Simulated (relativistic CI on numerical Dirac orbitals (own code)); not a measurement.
Co⁴⁺: relativistic CI calculation

System: Co⁴⁺.
Method: Dirac-Coulomb-Breit CI, KLI orbitals optimised for each configuration, model QED (radiative potential, 1s self-energy scaled to tabulated hydrogen-like ionisation energies), valence Slater integrals scaled by 0.65, one configuration in a parametric crystal field (relativistic CI on numerical Dirac orbitals, in-house).

## Input file
```
atom Co  Z=27  charge=4  electrons=23
nucleus A=59  rms_radius_fm=3.7875
hamiltonian dirac-coulomb  breit=on  qed=on  c_scale=1
orbitals kli  potential=per-configuration
slater_scale 0.65
correlation none
mixing on
configurations
  [Ar] 3d5
end
crystal_field D3d 10Dq=26250 Dsigma=930 Dtau=270
```

The program writes its results to a structured record and prints no log; tables and figures of this report are taken from that record.

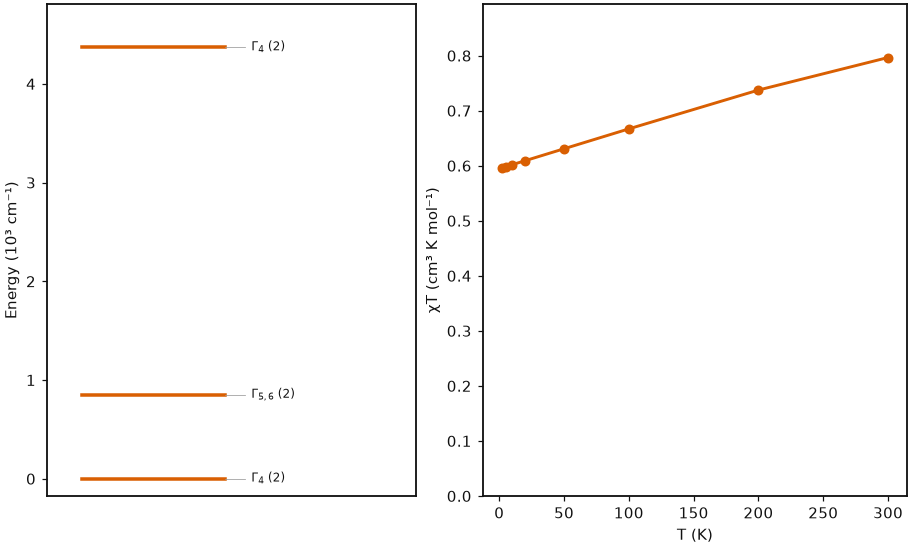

Co⁴⁺ (3d⁵) in a field of D3d symmetry with 10Dq = 26,250, Dσ = 930, Dτ = 270 cm⁻¹. Labels give the double-group representation and, in brackets, the degeneracy; the lowest 3 of 126 levels are drawn. One open-shell configuration in a parametric field without covalency; powder susceptibility by Van Vleck's formula. The ground level is Γ₄, a Kramers doublet, with total spin S = 0.51 (from expectation values); its principal g values, for an effective spin of 1/2, are 0.50, 0.50 and 4.30. The next level lies at 848 cm⁻¹ (Γ₅,₆). The field lowers the ground state by 9,480 cm⁻¹ against the free ion. χT is 0.596 cm³ K mol⁻¹ at 2 K, 0.631 at 50 K and 0.797 at 300 K, an effective moment of 2.52 μB at room temperature.

## Summary

```tsv
quantity	value
outcome	converged
levels computed	126
hardware	1 CPU thread, shared host
```
